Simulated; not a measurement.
**KF (NiAs type): optics runs under varied settings**

Aim: run 4 optics inputs for KF (NiAs type) as typed, and read from each log whether it ends well.

Program: an electronic-structure code. Level of theory: plane waves, PAW; the settings change from run to run, as each input shows. These are calculated values, not measurements.

### Step 1. The starting structure

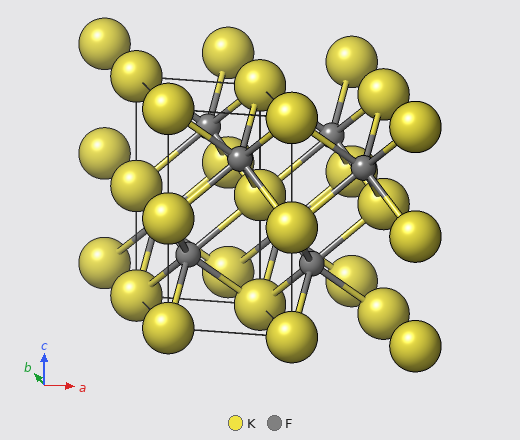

The starting structure, seen slightly off an axis (potassium yellow, fluorine grey). 2×2×1 cells are drawn. Atoms on the faces are drawn again on the opposite ones.

Structure file:

```
K F
1.0
     3.65993    0.00000    0.00000
    -1.82997    3.16960    0.00000
     0.00000    0.00000    6.47881
K F
2 2
Direct
  0.00000 0.00000 0.00000
  0.00000 0.00000 0.50000
  0.33333 0.66667 0.25000
  0.66667 0.33333 0.75000
```

The cell was relaxed beforehand with r2SCAN; those runs aren't shown.

For scale, an earlier run with the standard settings (PBE, 6×6×4, gaussian width 0.1 eV, scissors 0 eV) gave ε∞ 2.11 (xx, yy), 2.14 (zz); tallest peak of ε₂: 3.0 at 19.45 eV.

### Step 2. Input 1

Contents of input.yaml:

```yaml
crystal:
  lattice:
    - [3.6599347861, 0.0, 0.0]
    - [-1.8299673931, 3.1695965009, 0.0]
    - [0.0, 0.0, 6.4788135034]
  atoms:
    - { symbol: K, position: [0.0, 0.0, 0.0] }
    - { symbol: K, position: [0.0, 0.0, 0.5] }
    - { symbol: F, position: [0.3333333333, 0.6666666667, 0.25] }
    - { symbol: F, position: [0.6666666667, 0.3333333333, 0.75] }
kpoints:
  mp_grid: { grid: [1, 1, 1] }
hamiltonian:
  xc: r2scan
scf:
  occupations: { method: fixed }
output:
  optics:
    e_range: [0.5, 30]
    de: 0.2
    sigma: 0.25
    scissors: 1.5
    scheme: gaussian
    bands: { spectra_wanted_up_to: 30 }
```

Command:

```console
$ dft run input.yaml --threads 4 --pin off --max-ram 3686MiB --backend cpu --events-out ev --progress --plain --runs-dir out
```

The log of the run:

```text
Warning: RAYON_NUM_THREADS=4 ignored (pool sized by the plan → 4); use --threads N
Engine: dft, aarch64-unknown-linux-gnu
Pseudopotentials: kind: paw
Pseudopotential: K, paw, valence charge 9, recommended cutoff 500 eV (meta_gga), K.paw
Pseudopotential: F, paw, valence charge 7, recommended cutoff 500 eV (meta_gga), F.paw
Functional definition: r2SCAN
  parameter k0 = 0.174
  parameter k1 = 0.065
  parameter a1 = 4.9479
  exchange = r2scan_x(k0 = k0, k1 = k1, a1 = a1)
  correlation = r2scan_c
Crystal: 4 atoms, lattice volume = 75.158 Å³
Basis set: ecut = 500 eV, 1943 PW (Γ), exchange–correlation on 108×108×192 points (64 copies of the dense FFT grid, shifted against one another)
Bands: 20, of which v1, the nominal top of the filled ones, is band 16 counted from 1 (15 counted from 0)
Symmetry: 24 space group operations
Space group: P63/mmc (ITA 194), of the structure as read, at distance tolerance 4.2e-5 Å
k-points: 1
Non-local potential: K, projectors of the file, l = 0: 3, l = 1: 2, l = 2: 2
Non-local potential: F, projectors of the file, l = 0: 2, l = 1: 2, l = 2: 1
PAW form: soft (Blöchl's): semilocal exchange-correlation on the pseudo side does not see the compensation charge
PAW frozen core: K, regenerated for the run's functional (the file was generated under x = pbe(κ = 0.804, μ = 0.2195149727645171), c = pbe(β = 0.06672455060314922))
PAW frozen core: F, regenerated for the run's functional (the file was generated under x = pbe(κ = 0.804, μ = 0.2195149727645171), c = pbe(β = 0.06672455060314922))
PAW one-centre angular grid: K, 302 points (default); XC on 160 Gauss nodes
PAW one-centre angular grid: F, 302 points (default); XC on 160 Gauss nodes
Initial density: superposition of atomic densities (neutral atoms: chi_scale 0, normalization atom), corrected by the library's trained network
Initial wavefunctions: pseudopotential atomic-orbital guess
Functional: x = r2scan, c = r2scan; τ floored in thin density (d = 2e-4 eV/Å³)
SCF iter   1: F=—  HF=-4707.572231 eV  |F-HF|=—  |Δ(HF+E_count)|=         —  Δρ=2.31e-2  dr2=3.27e-1  dr2_τ=1.06e-1  ethr=1.77e-3  ⟨swp⟩=5.0  Hψ=91  notcnv=0  defer=1
preconditioner: auto → Resta (q_TF=auto, 2.366 Å⁻¹)  ε∞=2.8  [insulator: Δε(μ)=7.205 eV  Ē_g=16.771 eV  n_scr=22 (ndim 8)  ℏωp=22.7 eV  f_vac=0.124  ε∞_Penn≈2.8]
SCF iter   2: F=—  HF=-4707.591017 eV  |F-HF|=—  |Δ(HF+E_count)|=   1.88e-2  Δρ=9.67e-3  dr2=3.07e-2  dr2_τ=5.99e-3  ethr=1.02e-3  ⟨swp⟩=2.0  Hψ=46  notcnv=0
SCF iter   3: F=—  HF=-4707.600534 eV  |F-HF|=—  |Δ(HF+E_count)|=   9.52e-3  Δρ=4.53e-3  dr2=9.99e-3  dr2_τ=8.07e-4  ethr=9.59e-5  ⟨swp⟩=2.0  Hψ=22  notcnv=0  defer=2
SCF iter   4: F=—  HF=-4707.607903 eV  |F-HF|=—  |Δ(HF+E_count)|=   7.37e-3  Δρ=5.55e-4  dr2=1.83e-4  dr2_τ=1.88e-5  ethr=3.12e-5  ⟨swp⟩=3.0  Hψ=28  notcnv=0  defer=2
SCF iter   5: F=—  HF=-4707.608435 eV  |F-HF|=—  |Δ(HF+E_count)|=   5.32e-4  Δρ=7.96e-5  dr2=3.27e-6  dr2_τ=1.01e-6  ethr=5.73e-7  ⟨swp⟩=3.0  Hψ=37  notcnv=0  defer=2
SCF iter   6: F=—  HF=-4707.608457 eV  |F-HF|=—  |Δ(HF+E_count)|=   2.17e-5  Δρ=1.79e-5  dr2=1.78e-7  dr2_τ=2.68e-8  ethr=1.02e-8  ⟨swp⟩=2.0  Hψ=34  notcnv=0  defer=1
SCF iter   7: F=—  HF=-4707.608457 eV  |F-HF|=—  |Δ(HF+E_count)|=   5.26e-7  Δρ=1.94e-6  dr2=2.30e-9  dr2_τ=6.57e-10  ethr=5.55e-10  ⟨swp⟩=2.0  Hψ=34  notcnv=0  defer=1
SCF iter   8: F=—  HF=-4707.608457 eV  |F-HF|=—  |Δ(HF+E_count)|=   4.91e-9  Δρ=2.66e-7  dr2=3.78e-11  dr2_τ=1.05e-11  ethr=7.19e-12  ⟨swp⟩=2.0  Hψ=34  notcnv=0  defer=1
SCF iter   9: F=-4707.608457 eV  HF=-4707.608457 eV  |F-HF|=0.00e0  |Δ(HF+E_count)|=  9.37e-11  Δρ=4.79e-8  dr2=1.72e-12  dr2_τ=1.26e-13  ethr=1.00e-12  ⟨swp⟩=5.0  Hψ=79  notcnv=0
SCF 1 converged in 9 iterations: F = -4707.608457 eV  dr2 = 1.72e-12
NSCF: frozen V_eff on 1 k-points
Optics k sum: 0 of 1 k-points
[...]
NSCF: frozen V_eff on 1 k-points
Optics k sum: 0 of 1 k-points
[...]
WARN: output.optics: on 31 of the rows wanted, those up to 30.000 eV, the energy-loss function is not bounded in the bands left out, and is left empty along some axis. In full: what the bands over the 85 summed would add to eps1, eps2 and the energy-loss function is held between a lower and an upper bound (7 Lanczos steps). eps1, eps2 and their loss function (loss_summed_bands) are given on every row as the summed bands alone make them. Along an axis, on a row where the two bounds hold the loss function to about 1 % of the greater of itself and 0.5 % of |1/eps|, its cell (loss_completed) is given, with the completed eps1 and eps2 that it is formed of (a cell that is left empty reads nan in the table and null in the record). The two bounds hold it so along every axis on 117 of the 148 rows up to 30.000 eV; on the other 31, the lowest at 13.600 eV, those cells are left empty along some axis; the steps ended with no row wanted left that a further step could bound, as where the summed bands' own error is too great, or, of a sum inside the cells of its k-points, where these part, or are assumed to part, too far in what the bands left out add (a denser output.optics.nscf_kmesh narrows that). The run works to bound the rows up to 30.000 eV and no higher ones: a peak of the loss function over that energy may be left empty with no warning. To have the run work for it, set output.optics.bands.spectra_wanted_up_to to a higher energy. To bound the rows up to 30.000 eV, whichever of them the table shows (the first pass's bands fell short of that, or broke a premise of the two bounds), the run solved the spectra's band pass at 68 and 85 bands: the last count reaches them. perfect_screening_sum, loss_f_sum_n_eff and, beside carriers, perfect_screening_limit are those of loss_summed_bands: over the bounded function the two sums would run over rows that are not all bounded, and lack what the bands left out lay past the top of the energy grid. Bounded is said of the bands left out alone, which are those that the basis at basis.ecutwfc holds: it says nothing of that cutoff, of the k-point mesh, of what the sum inside its cells errs by (eps2_relative_error), of the factors of all_electron_strengths, nor of how far the SCF is converged. The bands left out are taken at the k-points, and what their mean over the points' cells stands off that by is in neither bound: what is assumed of it, which the test of a row counts in, is 0.49 % of |eps| at the most among the values given; a lone k-point or star has no spread of its own, and two or three are taken to part by no less than one; an output.optics.nscf_kmesh whose points fall into four stars or more gives its own (unshifted, two points a side of a simple cubic cell, which gave two of 64 atoms their empty rows back, and three of a face- or body-centred one)
SCF converged after 9 iterations
Free energy (F): -4707.608457 eV
Harris-Foulkes:  -4707.608457 eV  (|F-HF|=0.00e0)
Internal energy: -4707.608457 eV  (E = F + TS)
E sigma→0 (E₀):  -4707.608457 eV
Fermi energy:    1.554945 eV
--- Per-component energies (eV) ---
  E_band       = -262.667015
  E_kinetic    = 935.804233
  E_local      = -2237.303869  (includes V_loc(G=0)·N_el)
  E_nonlocal   = 171.235338
  E_hartree    = 814.556023
  E_xc         = -430.638559
  E_vxc        = -611.719717  (∫ρ·V_xc dr)
  E_paw        = -1982.621372  (= ΣΔE_a)
  E_vpaw       = -190.057522  (= ΣTr[D̂ρ^β])
  E_aug_tail   = 0.002027  (compensation charges beyond the density's cutoff)
  E_vtau       = 40.260482  (kinetic-family band-sum trace: ∫τ·v_τ [+ j·A + Jᵃ·Aᵃ] dr)
  E_ewald      = -1978.187124
  E_core_change = -0.455153  (= ΣΔE_core)
  E_smearing   = -0.000000  (= −TS)
  E_closure    = 0.000000  (closes the sum)
  Σ components = -4707.608457   (vs F -4707.608457, Δ=0.00e0)
--- Band table (eV) ---
  k-point 0: bands = ["-25.9597", "-25.8138", "-18.3687", "-18.2530", "-8.9261", "-8.4285", "-8.4285", "-8.3056", "-8.3056", "-8.2887", "0.6796", "1.2564", "1.2564", "1.4423", "1.5549", "1.5549", "8.2094", "11.0229", "11.4298", "12.4866"]
```

It took 6.2 s on 4 threads of Arm Neoverse N1, shared host; peak memory 0.53 GiB.

optics.tsv begins:

```
# eps_inf(xx yy zz) = 1.959837 1.959837 1.987307
# eps_inf_bands = all
# eps_inf_summed_bands(xx yy zz) = 1.941218 1.941218 1.968722
# eps_inf_completed(xx yy zz) = 1.959837 1.959837 1.987307
# eps2_relative_error = 0.0178
# eps_inf_relative_error = 0.0115
# f_sum_n_eff(xx yy zz) = 23.098237 23.098237 22.912075 of n_electrons = 32.000000
# n_bands = 85
# n_bands_set_by = photon_energy
# valid_up_to_ev = 30.105246
# least_direct_gap_ev = 6.654463e0 at k(fractional) = 0.000000 0.000000 0.000000, k_point = 0, channel = 0, bands = 15 16 (counted from 0)
```

The dielectric function from optics.tsv (yy equals xx), one row in 3 (narrow peaks fall between the rows):

```
E (eV)  ε₂ xx  ε₂ zz  ε₁ xx  ε₁ zz
  7.40   0.00   0.00   2.28   2.33
  8.00   0.03   0.02   2.46   2.51
  8.60   0.26   0.29   2.55   2.66
  9.20   0.37   0.45   2.58   2.66
  9.80   0.44   0.59   2.66   2.66
 10.40   0.74   0.91   2.92   2.72
 11.00   1.77   0.93   2.54   2.38
 11.60   1.09   0.74   1.86   2.60
 12.20   1.08   1.66   2.06   2.91
 12.80   1.28   2.43   1.82   2.18
 13.40   0.97   1.60   1.67   0.84
 14.00   1.26   1.07   1.60   1.30
 14.60   0.69   0.73   1.46   1.31
 15.20   0.96   0.92   1.81   1.84
 15.80   1.28   1.90   1.40   1.30
 16.40   0.55   0.42   1.02   0.49
 17.00   0.25   0.11   1.46   1.22
 17.60   0.27   0.14   1.85   1.58
 18.20   0.52   0.20   2.03   1.82
 18.80   0.56   0.27   2.00   2.03
 19.40   0.52   0.26   2.22   2.21
 20.00   0.67   0.35   2.72   2.72
 20.60   1.58   0.95   2.85   3.48
 21.20   1.95   2.39   2.19   3.27
 21.80   2.36   3.52   2.14   1.82
 22.40   1.91   2.17   1.40   0.78
 23.00   2.42   1.68   1.52   1.20
 23.60   2.09   1.73   0.96   1.59
 24.20   1.68   2.81   0.91   1.06
 24.80   1.87   2.15   1.51   1.24
 25.40   4.15   3.21   0.63   0.96
 26.00   1.69   3.29  -0.99  -2.06
 26.60   1.26   0.73  -0.49  -1.05
 27.20   0.79   0.52  -0.14  -0.46
 27.80   1.00   0.43   0.11  -0.15
 28.40   0.96   0.37  -0.10   0.21
 29.00   0.61   0.60  -0.10   0.48
 29.60   0.54   0.83   0.16   0.07
```

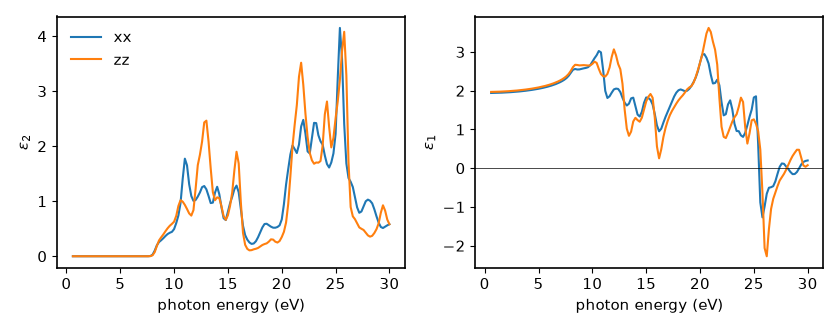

Imaginary (left) and real part (right) of the dielectric function.

Tallest peaks of ε₂ (mean of the periodic axes): 2.7 at 21.80 eV, 2.2 at 23.20 eV, 3.8 at 25.40 eV.

Diagnosis: The run ends without an error, but its result can't be used. The mesh is a single k point. To mend it, use a mesh like that of the sound run.

### Step 3. Input 2

input.yaml: that of step 2 with these lines changed.

```diff
@@ -11,5 +11,5 @@
 kpoints:
-  mp_grid: { grid: [1, 1, 1] }
+  mp_grid: { grid: [6, 6, 2] }
 hamiltonian:
-  xc: r2scan
+  xc: pbe
 scf:
@@ -18,7 +18,7 @@
   optics:
-    e_range: [0.5, 30]
-    de: 0.2
-    sigma: 0.25
-    scissors: 1.5
-    scheme: gaussian
-    bands: { spectra_wanted_up_to: 30 }
+    e_range: [2, 15]
+    de: 0.1
+    sigma: 0.15
+    scissors: 0
+    scheme: fermi_dirac
+    bands: { spectra_wanted_up_to: 15 }
```

Command:

```console
$ dft run input.yaml --threads 4 --pin off --max-ram 3686MiB --backend cpu --events-out ev --progress --plain --runs-dir out
```

The log of the run:

```text
Warning: RAYON_NUM_THREADS=4 ignored (pool sized by the plan → 4); use --threads N
[... 2 set-up lines as earlier in the session ...]
Pseudopotential: K, paw, valence charge 9, recommended cutoff 420 eV (normal), K.paw
Pseudopotential: F, paw, valence charge 7, recommended cutoff 420 eV (normal), F.paw
Functional definition: PBE
  parameter kappa = 0.804
  parameter beta = 0.06672455060314922
  exchange = pbe_x(kappa = kappa, mu = beta*pi^2/3)
  correlation = pbe_c(beta = beta)
Crystal: 4 atoms, lattice volume = 75.158 Å³
Basis set: ecut = 420 eV, 1473 PW (Γ)
Bands: 20, of which v1, the nominal top of the filled ones, is band 16 counted from 1 (15 counted from 0)
[... 2 set-up lines as earlier in the session ...]
k-points: 14 of 72
[... 3 set-up lines as earlier in the session ...]
PAW one-centre angular grid: K, 110 points (default); XC on 64 Gauss nodes
PAW one-centre angular grid: F, 110 points (default); XC on 64 Gauss nodes
[... 2 set-up lines as earlier in the session ...]
Functional: x = pbe(κ = 0.804, μ = 0.2195149727645171), c = pbe(β = 0.06672455060314922)
SCF iter   1: F=—  HF=-4697.417065 eV  |F-HF|=—  |Δ(HF+E_count)|=         —  Δρ=3.70e-4  dr2=4.29e-5  ethr=1.77e-3  ⟨swp⟩=4.4  Hψ=1197  notcnv=0  defer=21
preconditioner: auto → Resta (q_TF=auto, 2.366 Å⁻¹)  ε∞=2.9  [insulator: Δε(μ)=6.206 eV  Ē_g=16.432 eV  n_scr=22 (ndim 8)  ℏωp=22.7 eV  f_vac=0.128  ε∞_Penn≈2.9]
SCF iter   2: F=—  HF=-4697.416008 eV  |F-HF|=—  |Δ(HF+E_count)|=   1.06e-3  Δρ=1.97e-4  dr2=1.86e-5  ethr=1.34e-7  ⟨swp⟩=3.1  Hψ=747  notcnv=0  defer=28
SCF iter   3: F=—  HF=-4697.416157 eV  |F-HF|=—  |Δ(HF+E_count)|=   1.49e-4  Δρ=1.05e-4  dr2=4.86e-6  ethr=5.83e-8  ⟨swp⟩=2.0  Hψ=504  notcnv=0  defer=25
SCF iter   4: F=—  HF=-4697.416159 eV  |F-HF|=—  |Δ(HF+E_count)|=   1.37e-6  Δρ=5.57e-5  dr2=1.39e-6  ethr=1.52e-8  ⟨swp⟩=2.0  Hψ=476  notcnv=0
SCF iter   5: F=—  HF=-4697.416162 eV  |F-HF|=—  |Δ(HF+E_count)|=   3.30e-6  Δρ=1.57e-5  dr2=7.07e-8  ethr=4.34e-9  ⟨swp⟩=2.0  Hψ=395  notcnv=0
SCF iter   6: F=—  HF=-4697.416162 eV  |F-HF|=—  |Δ(HF+E_count)|=   1.79e-7  Δρ=4.90e-6  dr2=6.72e-9  ethr=2.21e-10  ⟨swp⟩=2.1  Hψ=450  notcnv=0
SCF iter   7: F=—  HF=-4697.416162 eV  |F-HF|=—  |Δ(HF+E_count)|=   1.52e-8  Δρ=1.16e-6  dr2=5.24e-10  ethr=2.10e-11  ⟨swp⟩=2.0  Hψ=493  notcnv=0
SCF iter   8: F=—  HF=-4697.416162 eV  |F-HF|=—  |Δ(HF+E_count)|=  2.16e-10  Δρ=2.54e-7  dr2=3.41e-11  ethr=1.64e-12  ⟨swp⟩=2.1  Hψ=429  notcnv=0
SCF iter   9: F=-4697.416162 eV  HF=-4697.416162 eV  |F-HF|=0.00e0  |Δ(HF+E_count)|=  3.64e-12  Δρ=4.57e-8  dr2=1.20e-12  ethr=1.00e-12  ⟨swp⟩=4.0  Hψ=892  notcnv=0
SCF 1 converged in 9 iterations: F = -4697.416162 eV  dr2 = 1.20e-12
NSCF: frozen V_eff on 14 k-points
Optics k sum: 0 of 14 k-points
[...]
output.optics: what the bands over the 40 summed would add to eps1, eps2 and the energy-loss function is held between a lower and an upper bound (10 Lanczos steps). eps1, eps2 and their loss function (loss_summed_bands) are given on every row as the summed bands alone make them. Along an axis, on a row where the two bounds hold the loss function to about 1 % of the greater of itself and 0.5 % of |1/eps|, its cell (loss_completed) is given, with the completed eps1 and eps2 that it is formed of (a cell that is left empty reads nan in the table and null in the record). The two bounds hold it so along every axis on all 131 rows up to 15.000 eV. The run works to bound the rows up to 15.000 eV and no higher ones: a peak of the loss function over that energy may be left empty with no warning. To have the run work for it, set output.optics.bands.spectra_wanted_up_to to a higher energy. perfect_screening_sum, loss_f_sum_n_eff and, beside carriers, perfect_screening_limit are those of loss_summed_bands: over the bounded function the two sums would run over rows that are not all bounded, and lack what the bands left out lay past the top of the energy grid. Bounded is said of the bands left out alone, which are those that the basis at basis.ecutwfc holds: it says nothing of that cutoff, of the k-point mesh, of what the sum inside its cells errs by (eps2_relative_error), of the factors of all_electron_strengths, nor of how far the SCF is converged. The bands left out are taken at the k-points, and what their mean over the points' cells stands off that by is in neither bound: the run's estimate of it, which the test of a row counts in, is 0.26 % of |eps| at the most among the values given; where the mean stood off by over 0.5 % the points' spread read 0.1 to 3 times that
SCF converged after 9 iterations
Free energy (F): -4697.416162 eV
Harris-Foulkes:  -4697.416162 eV  (|F-HF|=0.00e0)
Internal energy: -4697.416162 eV  (E = F + TS)
E sigma→0 (E₀):  -4697.416162 eV
Fermi energy:    1.620005 eV
--- Per-component energies (eV) ---
  E_band       = -248.162054
  E_kinetic    = 925.070935
  E_local      = -2220.158046  (includes V_loc(G=0)·N_el)
  E_nonlocal   = 171.957341
  E_hartree    = 801.402303
  E_xc         = -433.059368
  E_vxc        = -538.355580  (∫ρ·V_xc dr)
  E_paw        = -1964.446310  (= ΣΔE_a)
  E_vpaw       = -189.485382  (= ΣTr[D̂ρ^β])
  E_aug_tail   = 0.004107  (compensation charges beyond the density's cutoff)
  E_ewald      = -1978.187124
  E_smearing   = -0.000000  (= −TS)
  E_closure    = 0.000000  (closes the sum)
  Σ components = -4697.416162   (vs F -4697.416162, Δ=0.00e0)
--- Band table (eV; the first three rows and the last of 14) ---
  k-point 0: bands = ["-24.6824", "-24.5392", "-17.1910", "-17.0767", "-8.3553", "-7.9184", "-7.9184", "-7.7958", "-7.7958", "-7.7274", "0.7925", "1.3286", "1.3286", "1.5404", "1.6200", "1.6200", "7.8239", "10.6891", "11.0444", "12.0005"]
  k-point 1: bands = ["-24.6118", "-24.6118", "-17.1318", "-17.1318", "-8.0541", "-8.0541", "-7.8578", "-7.8578", "-7.8578", "-7.8578", "1.1295", "1.1295", "1.4732", "1.4732", "1.4732", "1.4732", "9.1415", "9.1415", "11.7891", "11.7891"]
  k-point 2: bands = ["-24.6599", "-24.5237", "-17.1703", "-17.0939", "-8.4026", "-8.0022", "-7.9561", "-7.9416", "-7.8236", "-7.7042", "0.9534", "1.3240", "1.3278", "1.3946", "1.4541", "1.5906", "8.5308", "10.8503", "11.1225", "11.4001"]
  k-point 13: bands = ["-24.5249", "-24.5249", "-17.1256", "-17.1256", "-8.2804", "-8.2804", "-8.1089", "-8.1089", "-8.0894", "-8.0894", "1.0791", "1.0791", "1.3434", "1.3434", "1.3546", "1.3546", "11.2143", "11.2143", "12.3042", "12.3042"]
```

Run time: 15 s. Hardware: 4 threads of Arm Neoverse N1, shared host; peak memory 0.56 GiB.

optics.tsv begins:

```
# eps_inf(xx yy zz) = 2.111999 2.111999 2.141250
# eps_inf_bands = all
# eps_inf_summed_bands(xx yy zz) = 2.022431 2.022431 2.052319
# eps_inf_completed(xx yy zz) = 2.111999 2.111999 2.141250
# eps2_relative_error = 0.0013
# eps_inf_relative_error = 0.0047
# f_sum_n_eff(xx yy zz) = 16.427139 16.427139 16.559653 of n_electrons = 32.000000
# n_bands = 40
# n_bands_set_by = photon_energy
# valid_up_to_ev = 22.637299
# least_direct_gap_ev = 6.203898e0 at k(fractional) = 0.000000 0.000000 0.000000, k_point = 0, channel = 0, bands = 15 16 (counted from 0)
```

The dielectric function from optics.tsv (yy equals xx), one row in 7 (narrow peaks fall between the rows):

```
E (eV)  ε₂ xx  ε₂ zz  ε₁ xx  ε₁ zz
  5.40   0.00   0.00   2.31   2.35
  6.10   0.06   0.05   2.52   2.57
  6.80   0.32   0.36   2.60   2.69
  7.50   0.44   0.53   2.62   2.65
  8.20   0.61   0.73   2.82   2.71
  8.90   1.47   0.97   2.88   2.46
  9.60   1.26   0.79   1.86   2.63
 10.30   1.21   1.81   2.07   2.96
 11.00   1.30   2.46   1.60   1.43
 11.70   1.12   1.14   1.72   1.07
 12.40   0.89   0.88   1.46   1.32
 13.10   1.08   1.10   1.70   1.77
 13.80   1.14   1.63   1.08   0.71
 14.50   0.38   0.22   1.23   0.84
```

The columns hold the bands summed alone, whose ε₁ at zero energy is 2.02 (xx, yy), 2.05 (zz), below the completed ε∞ of 2.11 (xx, yy), 2.14 (zz).

Tallest peaks of ε₂ (mean of the periodic axes): 1.5 at 9.10 eV, 1.8 at 10.80 eV, 1.4 at 13.60 eV.

(Continued in part 2 of 2.)
